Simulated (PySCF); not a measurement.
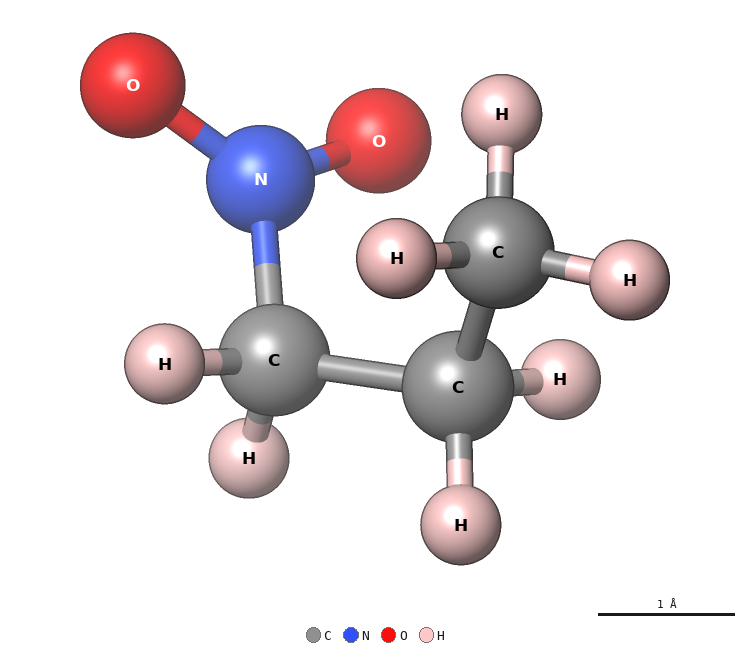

Depth is shown by fading: the farther an atom, the more it takes the colour of the background. The geometry was computed by an optimisation with PBE0-D3(BJ)/def2-TZVP. No frequency run is at hand to confirm it as a minimum. Masses are those of the most abundant isotopes; constants are for the rigid equilibrium geometry.

Classify the rotor and give the rotational constants (MHz).

Answer. An asymmetric top (C1): A = 6217, B = 2477, C = 2390 MHz. Ray's parameter κ is −0.95, close to the prolate limit.

Timing: the PBE0-D3(BJ)/def2-TZVP geometry optimisation behind this (13 atoms in its input) needed 4.9 min on one thread of Arm Neoverse V1, with a peak memory of 1.2 GiB. The host was shared with other jobs.
